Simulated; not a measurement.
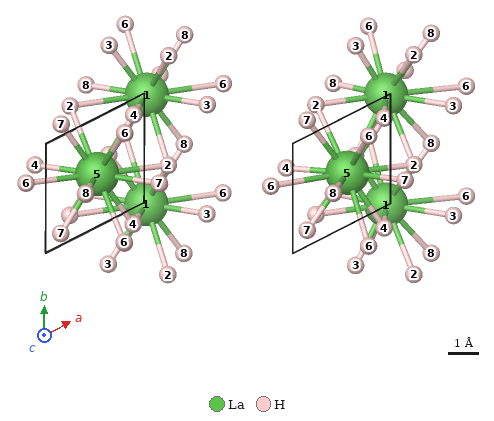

Two geometries of a crystal of LaH3 (built on the BiF3 type) (coarse preliminary run), drawn at one scale. One is the start of a relaxation, the other its converged end. The picture is a ball-and-stick view of the cell of the calculation, reduced to other axes, seen along the c axis. Lengths and directions refer to the drawn axes.

All numbers below come from DFT PBE, scalar-relativistic, plane waves, PAW. Set-up: plane-wave cutoff 420 eV; k-point mesh 6 × 6 × 6; occupations gaussian; smearing width 0.05 eV; no spin polarisation; cell and atoms relaxed; force threshold 0.02 eV/Å; at most 80 steps.

Q: Which geometry has the lower energy?

A: The left one is the relaxed one. Case: atoms moved at random (sigma 0.1 Å), then relaxed. The largest moves relative to the cell, 0.24 Å, are those of La1 and H4. La1 goes along [3 −1 −1]. By element the largest moves are La 0.24 Å, H 0.24 Å. The drawn cell changes at constant volume: a 3.940 → 3.964 Å (+0.6 %), b 3.940 → 3.927 Å (−0.3 %), c 6.824 → 6.830 Å (+0.1 %), α 73.2° → 72.7°, γ 60.0° → 59.8°. Some distances before and after: La1–La5 3.572 → 3.950 Å, La1–La5 (another image) 3.593 → 3.932 Å, H3–La5 2.120 → 2.412 Å, La1–H2 2.597 → 2.880 Å. Bond angles that change, for instance: La1–H4–La5 94.3° → 110.1°, La1–H7–La5 121.8° → 110.0°, La1–H4–La5 98.2° → 110.0°. Within 0.06 Å the space group is P1 at the start and C2/c at the end; at a tighter tolerance small leftover displacements or strains of the cell lower it. The energy falls by 0.885 eV per cell of the calculation in 4 accepted moves (6 points after the start). The largest force component goes from 2.4 to 0.0051 eV/Å. Pressure: 2.31 GPa at the start and −0.01 GPa at the end. The line search rejected the trial step at point 4 of the run. The SCF was repeated once at an unchanged geometry on a basis and grid sized afresh for the cell, which shifted the energy by less than 0.05 meV per cell of the calculation at most. Cost: 73 s on 2 threads of Arm Neoverse V2, on a shared host, peak memory 0.48 GiB.
